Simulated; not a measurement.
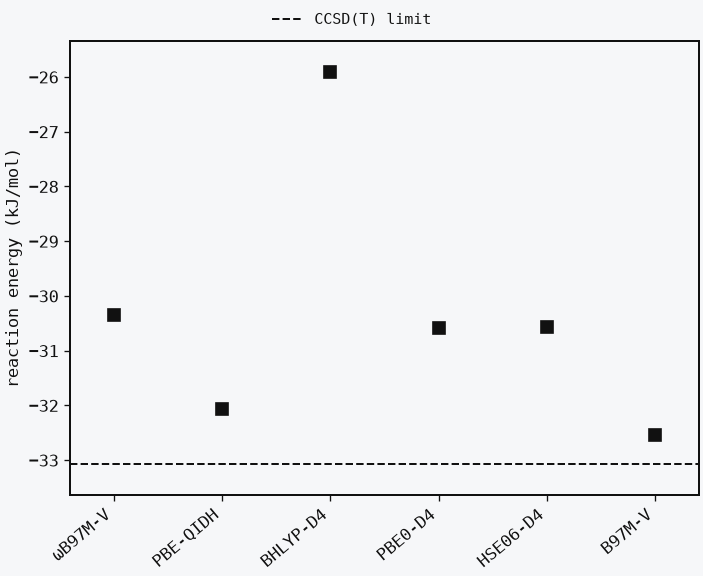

Electronic reaction energy of SiNH₄SeBr (N[SiH]([SeH])Br) + CH₅B (BC) → BH₃Se (B[SeH]) + CH₆BrNSi (C[SiH](N)Br) (SMILES in brackets) at several levels (functionals in def2-TZVPP unless a basis is named), isolated molecules at PBE0-D4 triple-zeta geometries, minima by their frequencies, no zero-point or thermal terms. The line is frozen-core CCSD(T) at the basis limit (MP2 extrapolated from triple and quadruple zeta, plus CCSD(T) less MP2 in a smaller set). PBE-QIDH holds a correlation term that converges slowly with the basis, so part of the distance to the limit is basis error. No dispersion term is added to PBE-QIDH. The limit lies 4.7 kJ/mol from CCSD(T)/def2-TZVPP, so the line itself is uncertain by a part of that.

### What do zero-point energy and temperature add?

Zero-point change 3.6 kJ/mol; at 298.15 K and 1 bar the CCSD(T) limit plus thermal terms gives an enthalpy of reaction of −31.3 and a free energy of −29.1 kJ/mol (harmonic PBE0-D4 modes, ideal gas).

### Which level comes closest to the line (CCSD(T) limit), and which misses most?

Closest B97M-V (−32.5 kJ/mol), against −33.1 kJ/mol; farthest BHLYP-D4 (−25.9 kJ/mol).

Caveats: no scalar relativity up to krypton; outer-core shells are correlated without core-valence functions, which makes the correlated values less sure.
